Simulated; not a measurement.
**What Li2TeH2O (built on the sites of a database entry of LiHO) distorts into**

Aim: this structure of Li2TeH2O (built on the sites of a database entry of LiHO) is to be tested for unstable modes, and one is followed downhill.

Calculated with an electronic-structure code; DFT PBEsol, scalar-relativistic, plane waves, PAW.

The structure was built from a prototype and need not be the compound's stable phase.

### 1. Starting point

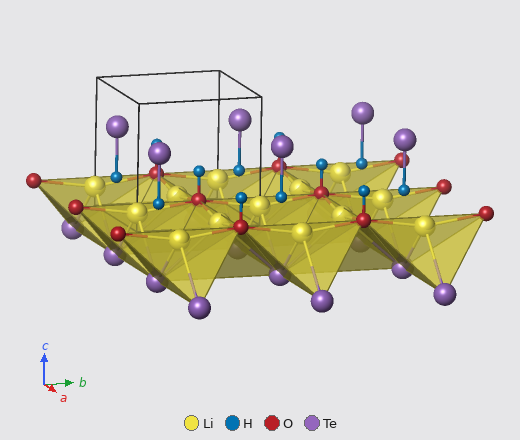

The starting structure, seen slightly off an axis (lithium yellow, hydrogen blue, oxygen red, tellurium purple). 2×2×1 cells are drawn. Some periodic images of atoms are drawn too.

### 2. Response at finite wavevector

The cell comes from relaxations at this level that are not shown. Stability and thermal properties need the whole zone. Linear response on a 4×4×4 q mesh gives force constants as far as a supercell of that size would.

Contents of input.yaml:

```yaml
crystal:
  lattice:
    - [4.244766006, 0.0, 0.0]
    - [0.0, 4.244766006, 0.0]
    - [0.0, 0.0, 4.2805578995]
  atoms:
    - { symbol: Li, position: [0.0, 0.0, 0.1464530351] }
    - { symbol: Li, position: [0.5, 0.5, 0.1464530351] }
    - { symbol: H, position: [0.0, 0.5, 0.4478791557] }
    - { symbol: H, position: [0.5, 0.0, 0.323172483] }
    - { symbol: O, position: [0.0, 0.5, 0.2185863985] }
    - { symbol: Te, position: [0.5, 0.0, 0.7174558926] }
kpoints:
  mp_grid: { grid: [8, 8, 8] }
hamiltonian:
  xc: pbesol
scf:
  occupations: { method: gaussian, width: 0.01 }
output:
  eigenvalues: true
phonons:
  method: dfpt
  qmesh: [4, 4, 4]
  temperatures: { t_max: 1000, t_step: 50 }
  qpath:
    path:
      - [[0.0, 0.0, 0.0], [0.0, 0.5, 0.0], [0.5, 0.5, 0.0], [0.0, 0.0, 0.0], [0.0, 0.0, 0.5], [0.0, 0.5, 0.5], [0.5, 0.5, 0.5], [0.0, 0.0, 0.5]]
      - [[0.0, 0.5, 0.0], [0.0, 0.5, 0.5]]
      - [[0.5, 0.5, 0.0], [0.5, 0.5, 0.5]]
    npoints: 10
```

Launch:

```
$ dft run input.yaml --threads 8 --pin off --max-ram 14336MiB --backend cpu --events-out ev --progress --plain --runs-dir out
```

Numbers of over 12 decimals in the logs are rounded to 6 here.

The log of the run:

```text
Warning: phonons: the dynamical matrix that this run interpolates holds no multipole term above the dipole-dipole one, and a site of this crystal is no centre of inversion, so its interpolated transverse optical and acoustic branches and sound speeds can stay off near Gamma, and the density of states and the thermodynamics with them. What a run solves at a wave vector of phonons.qpoints, Gamma apart, where the deck admits one, is free of this, and under fd what a larger phonons.supercell samples
Engine: dft, x86_64-unknown-linux-gnu
Pseudopotentials: kind: paw
Pseudopotential: Li, paw, valence charge 3, recommended cutoff 420 eV (normal), Li.paw
Pseudopotential: H, paw, valence charge 1, recommended cutoff 420 eV (normal), H.paw
Pseudopotential: O, paw, valence charge 6, recommended cutoff 420 eV (normal), O.paw
Pseudopotential: Te, paw, valence charge 16, recommended cutoff 420 eV (normal), Te.paw
Functional definition: PBEsol
  exchange = pbesol_x
  correlation = pbesol_c
Crystal: 6 atoms, lattice volume = 77.127 Å³
Basis set: ecut = 420 eV, 1511 PW (Γ), exchange–correlation on 60×60×60 points (8 copies of the dense FFT grid, shifted against one another)
Bands: 21, of which v1, the nominal top of the filled ones, is band 15 counted from 1 (14 counted from 0)
Symmetry: 8 space group operations
k-points: 75 of 512 (time reversal used)
Non-local potential: Li, projectors of the file, l = 0: 3, l = 1: 2, l = 2: 1
Non-local potential: H, projectors of the file, l = 0: 2, l = 1: 1
Non-local potential: O, projectors of the file, l = 0: 2, l = 1: 2, l = 2: 1
Non-local potential: Te, projectors of the file, l = 0: 2, l = 1: 2, l = 2: 2, l = 3: 2
PAW form: soft (Blöchl's): semilocal exchange-correlation on the pseudo side does not see the compensation charge
PAW frozen core: O, regenerated for the run's functional, and the local potential with it (the file was generated under x = pbe(κ = 0.804, μ = 0.219515), c = pbe(β = 0.066725))
PAW frozen core: Te, regenerated for the run's functional, and the local potential with it (the file was generated under x = pbe(κ = 0.804, μ = 0.219515), c = pbe(β = 0.066725))
PAW one-centre angular grid: Li, 110 points (default); XC on 64 Gauss nodes
PAW one-centre angular grid: H, 110 points (default); XC on 64 Gauss nodes
PAW one-centre angular grid: O, 110 points (default); XC on 64 Gauss nodes
PAW one-centre angular grid: Te, 590 points (default); XC on 64 Gauss nodes
Initial density: superposition of atomic densities (neutral atoms: chi_scale 0, normalization atom), corrected by the library's trained network
Initial wavefunctions: pseudopotential atomic-orbital guess
Functional: x = pbesol(κ = 0.804, μ = 0.123457), c = pbesol(β = 0.046)
SCF iter   1: F=—  HF=-7902.180484 eV  |F-HF|=—  |Δ(HF+E_count)|=         —  Δρ=7.31e-3  dr2=4.01e-2  ethr=1.77e-3  ⟨swp⟩=7.0  Hψ=8764  notcnv=0
preconditioner: auto → Resta (q_TF=auto, 2.331 Å⁻¹)  ε∞=3.4  [insulator: Δε(μ)=0.292 eV  Ē_g=10.190 eV  σ=0.010 eV  W_gap=1.00  n_scr=18 (ndim 8)  ℏωp=15.8 eV  f_vac=0.010  D(μ)=0.00/eV (n_scr^D=0)  ε∞_Penn≈3.4]
SCF iter   2: F=—  HF=-7902.168207 eV  |F-HF|=—  |Δ(HF+E_count)|=   1.23e-2  Δρ=2.82e-3  dr2=7.66e-3  ethr=1.34e-4  ⟨swp⟩=2.3  Hψ=2735  notcnv=0  defer=111
SCF iter   3: F=—  HF=-7902.166177 eV  |F-HF|=—  |Δ(HF+E_count)|=   2.03e-3  Δρ=1.70e-3  dr2=1.88e-3  ethr=2.55e-5  ⟨swp⟩=2.9  Hψ=2452  notcnv=0  defer=116
SCF iter   4: F=—  HF=-7902.165813 eV  |F-HF|=—  |Δ(HF+E_count)|=   3.64e-4  Δρ=3.81e-4  dr2=1.34e-4  ethr=6.26e-6  ⟨swp⟩=2.0  Hψ=2387  notcnv=0  defer=116
SCF iter   5: F=—  HF=-7902.165838 eV  |F-HF|=—  |Δ(HF+E_count)|=   2.45e-5  Δρ=1.41e-4  dr2=1.47e-5  ethr=4.47e-7  ⟨swp⟩=2.0  Hψ=2508  notcnv=0  defer=116
SCF iter   6: F=—  HF=-7902.165832 eV  |F-HF|=—  |Δ(HF+E_count)|=   5.67e-6  Δρ=4.42e-5  dr2=1.01e-6  ethr=4.91e-8  ⟨swp⟩=2.0  Hψ=2434  notcnv=0  defer=116
SCF iter   7: F=—  HF=-7902.165834 eV  |F-HF|=—  |Δ(HF+E_count)|=   1.98e-6  Δρ=8.64e-6  dr2=6.34e-8  ethr=3.35e-9  ⟨swp⟩=2.0  Hψ=2436  notcnv=0  defer=116
SCF iter   8: F=—  HF=-7902.165834 eV  |F-HF|=—  |Δ(HF+E_count)|=   5.54e-9  Δρ=2.50e-6  dr2=4.50e-9  ethr=2.11e-10  ⟨swp⟩=2.0  Hψ=2434  notcnv=0  defer=116
SCF iter   9: F=—  HF=-7902.165834 eV  |F-HF|=—  |Δ(HF+E_count)|=  8.28e-10  Δρ=1.00e-6  dr2=6.75e-10  ethr=1.50e-11  ⟨swp⟩=2.0  Hψ=2422  notcnv=0  defer=116
SCF iter  10: F=—  HF=-7902.165834 eV  |F-HF|=—  |Δ(HF+E_count)|=  2.23e-10  Δρ=1.53e-7  dr2=2.00e-11  ethr=2.25e-12  ⟨swp⟩=2.0  Hψ=2434  notcnv=0  defer=116
[...]
SCF 1 converged in 11 iterations: F = -7902.165834 eV  dr2 = 1.15e-12
  greatest PAW one-centre occupation: 1.000 electrons in one spin orbital (limit 2), on the Li atom at site 1 (counted from 0), in its partial waves of l = 0
Initial density: read from a saved state, or passed on in memory by an earlier SCF of this step, an earlier step, the calling program or the single point that the run made first
[...]
eigensolver tolerance schedule: the retry pair's looser diagonalisation over-reported the residual by 119572.28 of it (diagonalisation noise at an unbounded share of the residual, at the tolerance the schedule requests for it); recorded, not acted on — ethr = c·dr2/N_el stays at c = 1.0e-1
preconditioner: auto → Resta (q_TF=auto, 2.331 Å⁻¹)  ε∞=3.4  [insulator: Δε(μ)=0.185 eV  Ē_g=10.201 eV  σ=0.010 eV  W_gap=1.00  n_scr=18 (ndim 8)  ℏωp=15.8 eV  f_vac=0.007  D(μ)=0.00/eV (n_scr^D=0)  ε∞_Penn≈3.4]
[...]
SCF iter   5: F=—  HF=-7902.165834 eV  |F-HF|=—  |Δ(HF+E_count)|=  1.46e-11  Δρ=1.61e-7  dr2=1.90e-11  ethr=1.00e-12  ⟨swp⟩=1.0  Hψ=1575  notcnv=0
SCF iter   6: F=-7902.165834 eV  HF=-7902.165834 eV  |F-HF|=9.09e-13  |Δ(HF+E_count)|=  4.55e-12  Δρ=7.47e-8  dr2=3.92e-12  ethr=1.00e-12  ⟨swp⟩=2.4  Hψ=3058  notcnv=0
SCF 2 converged in 6 iterations: F = -7902.165834 eV  dr2 = 3.92e-12
k-points: 170 of 512 (irreducible under 2 space group operations, time reversal used)
iter 1 solved again at ethr=1.62e-7 eV; its pass at ethr=3.10e-3 eV (dr2=4.85e-5 eV) is discarded
SCF iter   1: F=—  HF=-7902.165833 eV  |F-HF|=—  |Δ(HF+E_count)|=         —  Δρ=6.42e-7  dr2=3.31e-10  ethr=1.62e-7  ⟨swp⟩=3.0  Hψ=24127  notcnv=0  defer=672
eigensolver tolerance schedule: the retry pair's looser diagonalisation over-reported the residual by 146546.23 of it (diagonalisation noise at an unbounded share of the residual, at the tolerance the schedule requests for it); recorded, not acted on — ethr = c·dr2/N_el stays at c = 1.0e-1
[...]
ω (cm⁻¹)  modes    IR ((D/Å)²/amu)
       -311.73      2             1.2757
        156.26      2             5.6686
        157.11      1             4.4117
        188.81      1             0.0000
        203.41      2             9.7607
        293.15      1            12.8638
        368.67      2             7.2546
        680.09      2            14.0828
       1819.11      1             3.1459
       3563.96      1             0.9051
  optical modes at Γ + LO–TO along q̂ = [1.0000, 0.0000, 0.0000]:
      ω (cm⁻¹)  modes    IR ((D/Å)²/amu)
       -311.73      1             0.6378
       -307.90      1             0.2870
        156.26      1             2.8343
        157.11      1             4.4117
        170.26      1             0.1944
        188.81      1             0.0000
        203.41      1             4.8803
        260.84      1             3.5408
        293.15      1            12.8638
[...]
optical modes at Γ + LO–TO along q̂ = [0.0000, 1.0000, 0.0000]:
      ω (cm⁻¹)  modes    IR ((D/Å)²/amu)
[...]
1819.11      1             3.1459
       3563.96      1             0.9051
  optical modes at Γ + LO–TO along q̂ = [0.0000, 0.0000, 1.0000]:
      ω (cm⁻¹)  modes    IR ((D/Å)²/amu)
       -311.73      2             1.2757
        156.26      2             5.6686
        183.76      1             0.9739
        188.81      1             0.0000
        203.41      2             9.7607
        368.67      2             7.2546
        386.14      1            16.1463
        680.09      2            14.0828
       1822.82      1             3.2881
       3564.49      1             0.9182
--- Phonons (arbitrary-q DFPT): 18 irreducible q on the 4×4×4 mesh ---
  q = [0.0000, 0.0000, 0.0000] (star 1, of the zone-centre solve; hermiticity 7.47e-8, symmetrization 1.96e-13): -311.73 -311.73 -0.00 0.00 0.00 156.26 156.26 157.11 188.81 203.41 203.41 293.15 368.67 368.67 680.09 680.09 1819.11 3563.96
  q = [0.0000, 0.0000, 0.2500] (star 2, 11 solved perturbations in 1880 linear systems a pass and spin channel, the states on 200 of 512 k-point pairs; hermiticity 1.02e-7, symmetrization 2.82e-14): -219.45 -219.45 52.70 52.70 63.21 155.97 155.97 178.94 201.17 201.19 201.19 406.80 409.51 409.51 678.39 678.39 1906.67 3564.78
  q = [0.0000, 0.0000, -0.5000] (star 1, 11 solved perturbations in 1175 linear systems a pass and spin channel, the states on 125 of 512 k-point pairs; hermiticity 1.01e-7, symmetrization 2.51e-12): -118.52 -118.52 93.51 115.88 115.88 151.79 151.79 169.77 198.62 198.62 212.29 420.20 477.39 477.39 676.27 676.27 1959.57 3565.12
  q = [0.0000, 0.2500, 0.0000] (star 4, 18 solved perturbations on 200 of 512 k-point pairs; hermiticity 6.79e-8, symmetrization 2.97e-14): -301.34 -298.42 44.64 47.51 68.91 154.34 159.96 166.50 198.33 212.10 253.00 302.02 366.30 411.03 681.63 717.98 1818.22 3563.86
  q = [0.0000, 0.2500, 0.2500] (star 8, 18 solved perturbations on 320 of 512 k-point pairs; hermiticity 1.54e-7, symmetrization 3.38e-14): -209.69 -178.61 45.66 74.44 90.09 153.39 161.06 180.51 196.59 207.91 252.12 323.08 406.07 407.54 682.78 720.15 1902.37 3564.49
  q = [0.0000, 0.2500, -0.5000] (star 4, 18 solved perturbations on 200 of 512 k-point pairs; hermiticity 8.95e-8, symmetrization 7.34e-14): -115.20 -29.13 70.48 108.24 127.14 154.49 173.73 195.20 195.62 208.18 252.74 340.17 461.02 474.06 683.58 722.18 1955.46 3565.04
  q = [0.0000, -0.5000, 0.0000] (star 2, 18 solved perturbations on 125 of 512 k-point pairs; hermiticity 6.34e-8, symmetrization 3.49e-14): -296.42 -290.78 62.42 76.04 99.45 147.73 165.15 169.90 193.13 213.66 251.74 313.49 364.01 418.37 683.66 722.00 1817.61 3563.79
  q = [0.0000, -0.5000, 0.2500] (star 4, 18 solved perturbations on 200 of 512 k-point pairs; hermiticity 1.42e-7, symmetrization 3.39e-14): -199.65 -169.70 54.95 88.91 103.06 143.23 176.11 184.74 192.17 219.72 264.73 326.83 382.44 402.26 687.80 739.22 1899.50 3564.41
  q = [0.0000, -0.5000, -0.5000] (star 2, 18 solved perturbations on 125 of 512 k-point pairs; hermiticity 6.90e-8, symmetrization 3.47e-14): -112.29 29.43 41.20 116.96 138.56 157.69 191.44 191.67 203.50 220.06 281.44 361.81 404.59 470.19 691.83 751.55 1951.89 3565.11
  q = [0.2500, 0.2500, 0.0000] (star 4, 11 solved perturbations in 2960 linear systems a pass and spin channel, the states on 320 of 512 k-point pairs; hermiticity 8.70e-8, symmetrization 5.59e-13): -307.33 -284.67 53.16 56.00 88.85 107.45 165.51 187.06 187.76 231.71 276.47 305.92 346.72 436.19 683.90 701.42 1817.93 3563.72
  q = [0.2500, 0.2500, 0.2500] (star 8, 11 solved perturbations in 4736 linear systems a pass and spin channel, the states on 512 of 512 k-point pairs; hermiticity 1.82e-7, symmetrization 2.86e-13): -190.31 -154.35 57.54 65.15 98.37 121.05 175.41 184.97 189.34 229.95 272.94 311.03 375.36 418.77 682.83 711.31 1900.92 3564.29
  q = [0.2500, 0.2500, -0.5000] (star 4, 11 solved perturbations in 2960 linear systems a pass and spin channel, the states on 320 of 512 k-point pairs; hermiticity 7.38e-8, symmetrization 3.09e-14): -50.36 22.99 61.69 77.68 145.98 178.33 178.48 199.59 212.97 217.36 273.44 314.29 436.93 463.95 681.19 718.92 1953.26 3564.86
  q = [0.2500, -0.5000, 0.0000] (star 4, 18 solved perturbations on 200 of 512 k-point pairs; hermiticity 9.69e-8, symmetrization 3.78e-14): -305.74 -293.97 63.59 77.24 78.68 95.07 173.49 178.11 209.56 231.60 283.44 322.14 338.12 450.24 686.25 699.48 1817.31 3563.61
  q = [0.2500, -0.5000, 0.2500] (star 8, 18 solved perturbations on 320 of 512 k-point pairs; hermiticity 2.06e-7, symmetrization 7.18e-15): -170.92 -169.34 65.61 70.58 97.07 119.19 176.58 181.54 210.74 230.79 285.89 326.79 352.90 415.93 688.10 706.93 1899.54 3564.16
  q = [0.2500, -0.5000, -0.5000] (star 4, 18 solved perturbations on 200 of 512 k-point pairs; hermiticity 5.76e-8, symmetrization 3.53e-14): -31.62 31.18 54.51 65.65 164.98 165.30 193.07 212.79 224.84 229.13 289.34 359.57 386.47 442.94 689.04 711.88 1951.62 3564.74
  q = [-0.5000, -0.5000, 0.0000] (star 1, 11 solved perturbations in 1175 linear systems a pass and spin channel, the states on 125 of 512 k-point pairs; hermiticity 7.98e-8, symmetrization 5.82e-13): -314.05 -314.05 -19.54 64.41 82.10 82.10 181.28 181.28 237.74 254.01 254.01 324.14 363.49 473.33 687.49 687.49 1816.93 3563.48
  q = [-0.5000, -0.5000, 0.2500] (star 2, 11 solved perturbations in 1880 linear systems a pass and spin channel, the states on 200 of 512 k-point pairs; hermiticity 1.52e-7, symmetrization 2.02e-13): -169.53 -169.53 -16.50 78.51 108.61 108.61 174.60 174.60 235.81 269.07 269.07 323.15 346.37 422.26 687.01 687.01 1899.71 3563.96
  q = [-0.5000, -0.5000, -0.5000] (star 1, 11 solved perturbations in 1175 linear systems a pass and spin channel, the states on 125 of 512 k-point pairs; hermiticity 5.53e-8, symmetrization 1.62e-12): -12.33 29.95 29.95 89.28 156.73 156.73 211.92 211.92 233.58 322.17 330.72 344.58 344.58 391.42 685.72 685.72 1951.61 3564.44
  sum rule: each row above includes the acoustic sum rule's correction from the zone centre's row sums; it moved no ω² by more than (3.28 cm⁻¹)²
  mesh force constants: q→R imaginary residual 0.00e0; ASR residual 2.745e-4 → 0.000e0 eV/Å²; symmetrization residual 2.842e-14 eV/Å²
  interpolated dispersion: 94 rows × 18 modes
  density of states and harmonic sums: on the 16×16×16 q-mesh, interpolated from the force constants of a 4×4×4 supercell (with the dipole–dipole term)
  largest difference from the sums on the solved wave vectors: F 1.86e-2 eV, S 2.38e-5 and C_V 5.13e-6 eV/K
  zero-point energy: 0.584061 eV/cell   skipped modes (ω ≤ 0): 750, of them read as no rigid motion or as one in doubt: 747 (1.861e0 modes/cell left out, lowest -314.05 cm⁻¹)   left out of the sums: 1.03e-1 of the cell's modes: C_V's classical limit lies that fraction below 3 k_B per atom; for a crystal, a wire or a layer, F and S can be off by more, and a phonons.interpolated_qmesh denser along its periods is the remedy for the sampling
[key lines of the parts left out:]
SCF converged after 11 iterations
Free energy (F): -7902.165834 eV
Fermi energy:    4.713731 eV
```

The job ended after 5.8 min (8 threads of AMD EPYC 9R45, shared host; peak memory 2.1 GiB).

Reading the cycles: dr2 is the Hartree energy of the density residual (eV), the measure of convergence; HF is the Harris–Foulkes estimate of the energy, which meets the free energy F at convergence.

Numbers from this step:

```
gap on the k-mesh                                       : 0.1849 eV
volume per atom                                         : 12.85 Å³
sum-rule residual before enforcement                    : 2.74e-4 eV/Å²
lowest frequency on the path                            : -314.1 cm⁻¹
point group                                             : 4mm
highest frequency on the path or at a solved wavevector : 3565 cm⁻¹
highest optical mode at the zone centre (no LO-TO term) : 3564 cm⁻¹
lowest optical zone-centre mode                         : -311.7 cm⁻¹
lowest mode on the q mesh (acoustic modes at Γ apart)   : -314.1 cm⁻¹
```

Frequencies (cm⁻¹) solved at each irreducible wavevector; negative means imaginary. Frequencies by wavevector, by row:

```csv
q in reciprocal lattice units,star,mode 1,mode 2,mode 3,mode 4,mode 16,mode 17,mode 18
0 0 0,1,-311.7,-311.7,0,0,680.1,1819,3564
0 0 0.25,2,-219.4,-219.4,52.7,52.7,678.4,1907,3565
0 0 -0.5,1,-118.5,-118.5,93.5,115.9,676.3,1960,3565
0 0.25 0,4,-301.3,-298.4,44.6,47.5,718,1818,3564
0 0.25 0.25,8,-209.7,-178.6,45.7,74.4,720.1,1902,3564
0 0.25 -0.5,4,-115.2,-29.1,70.5,108.2,722.2,1956,3565
0 -0.5 0,2,-296.4,-290.8,62.4,76,722,1818,3564
0 -0.5 0.25,4,-199.7,-169.7,55,88.9,739.2,1900,3564
0 -0.5 -0.5,2,-112.3,29.4,41.2,117,751.5,1952,3565
0.25 0.25 0,4,-307.3,-284.7,53.2,56,701.4,1818,3564
0.25 0.25 0.25,8,-190.3,-154.3,57.5,65.2,711.3,1901,3564
0.25 0.25 -0.5,4,-50.4,23,61.7,77.7,718.9,1953,3565
0.25 -0.5 0,4,-305.7,-294,63.6,77.2,699.5,1817,3564
0.25 -0.5 0.25,8,-170.9,-169.3,65.6,70.6,706.9,1900,3564
0.25 -0.5 -0.5,4,-31.6,31.2,54.5,65.7,711.9,1952,3565
-0.5 -0.5 0,1,-314.1,-314.1,-19.5,64.4,687.5,1817,3564
-0.5 -0.5 0.25,2,-169.5,-169.5,-16.5,78.5,687,1900,3564
-0.5 -0.5 -0.5,1,-12.3,29.9,29.9,89.3,685.7,1952,3564
```

Interpolated from a 4×4×4 q mesh, with the LO-TO term (at Γ the limit along the path; where Γ stands inside the path, tables give the limit on arrival). The phonon branches at the labelled points (cm⁻¹):

```csv
point,branch 1,branch 2,branch 3,branch 4,branch 15,branch 16,branch 17,branch 18
Γ,-312,-308,0,0,680,713,1819,3564
X,-296,-291,62,76,684,722,1818,3564
M,-314,-314,-20,64,688,688,1817,3564
Γ,-312,-308,0,0,680,713,1819,3564
Z,-118,-118,94,116,676,676,1960,3565
R,-112,29,41,117,692,752,1952,3565
A,-12,30,30,89,686,686,1952,3564
Z,-118,-118,94,116,676,676,1960,3565
jump to X,-296,-291,62,76,684,722,1818,3564
R,-112,29,41,117,692,752,1952,3565
jump to M,-314,-314,-20,64,688,688,1817,3564
A,-12,30,30,89,686,686,1952,3564
```

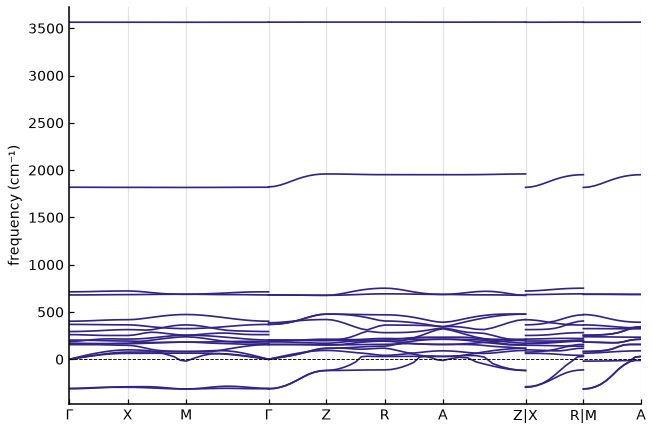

Phonon branches along the path.

Symmetry leaves 18 wavevectors to solve. The lowest mode among them, the acoustic zeros apart, lies at q = (-0.5, -0.5, 0) and is imaginary, 314.1i cm⁻¹, so the energy falls along it.

### 3. The mode frozen in, largest atomic shift 0 Å

The mode followed lies at Γ with frequency 311.7i cm⁻¹ and is 2-fold degenerate, one of the unstable modes though not the softest. At small amplitude the distorted cell has space group no. 8 by a symmetry search on the positions. The undistorted cell that holds it gives the zero of energy on the same k mesh.

input.yaml, the sections that differ from step 2:

```yaml
output:
  forces: true
  stress: true
  eigenvalues: true
# crystal, kpoints, hamiltonian, scf: as in step 2
# phonons: removed
```

The log of the run:

```text
[...]
Crystal: 6 atoms, lattice volume = 77.127 Å³
Basis set: ecut = 420 eV, 1511 PW (Γ), exchange–correlation on 60×60×60 points (8 copies of the dense FFT grid, shifted against one another)
Bands: 21, of which v1, the nominal top of the filled ones, is band 15 counted from 1 (14 counted from 0)
Symmetry: 8 space group operations
[...]
k-points: 75 of 512 (time reversal used)
[...]
k-point 0: bands = [... 11 lower, 1.4317, 1.4317, 4.3706, 4.3706, 4.9853, 8.1826, 9.7515, 12.9729, ... 1 higher]
  k-point 1: bands = [... 11 lower, 1.4761, 1.4761, 4.3648, 4.3648, 5.7616, 8.4057, 9.7103, 12.0673, ... 1 higher]
  k-point 2: bands = [... 11 lower, 1.5890, 1.5890, 4.3461, 4.3461, 7.2927, 9.0834, 9.6147, 10.9163, ... 1 higher]
  k-point 74: bands = [... 11 lower, 1.7624, 1.7624, 2.4674, 2.4674, 9.7518, 9.7518, 9.9191, 11.6421, ... 1 higher]
[key lines of the parts left out:]
SCF converged after 7 iterations
Free energy (F): -7902.165834 eV
Fermi energy:    4.713702 eV
P = ⅓ Tr σ = 0.0013 GPa (0.013 kbar)
```

Elapsed: 0.65 s, on 8 threads; peak memory 0.6 GiB; 3.9 s of CPU time.

Numbers from this step:

```yaml
pressure: 0.001267 GPa
gap_on_the_k_mesh: 0.1850 eV
energy_from_the_undistorted_cell: 0 meV/atom
```

The run ends at a pressure of 0.00 GPa, with forces up to 5.5e-4 eV/Å.

[end of part 1 of 3]

[Logs are printed without paths, hosts, clocks, repeated set-up lines and the standing remarks that a program may print on its own settings, such as how far it seeks lower states.]

[Hosts, paths, dates, database ids (printed as entryN), source tags and the programs' standing remarks are cut or masked in the printed files.]
